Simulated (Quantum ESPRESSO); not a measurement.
# The band structure of CdBr₂

A single layer of CdBr₂ with a hexagonal cell, 3.1 Å from its lowest to its highest nuclei, a = 4.066 Å in the plane. The plot shows bands taken from a PBE calculation by Quantum ESPRESSO (a plane-wave cutoff of 1279 eV). Dots are the computed points. Zero is the top of the valence band.

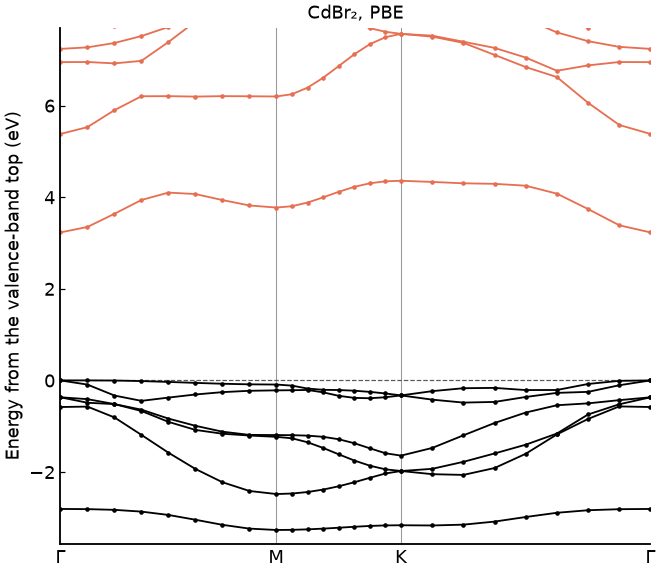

Both band edges lie at Γ on this path. The gap is 3.23 eV and direct on this path, to within 0.01 eV. The top valence bands (5 of them) reach down to −2.5 eV. A gap of 0.3 eV parts them from the next set. Gaps from PBE tend to fall short of measured ones, often by a third or more. Spin–orbit coupling isn't included.

```
point  highest filled (eV)  lowest empty (eV)  difference (eV)
    Γ                 0.00               3.23             3.23
    M                −0.09               3.77             3.86
    K                −0.33               4.36             4.69
```

Measured cost of this study's runs, whether or not they are used above (Quantum ESPRESSO's pw.x, PBE, CdBr2, 3 atoms, cutoff 94 Ry), all on 8 MPI ranks of Arm Neoverse V2, shared host:

| run | k-mesh | wall time |
| --- | --- | --- |
| SCF | 9×9×1 | 20 s |
| bands at fixed density | – | 13 s |

Each time is that of one step. Some steps read the files of earlier runs, which need not all be listed here.

[This study's Quantum ESPRESSO runs used version 7.5.]
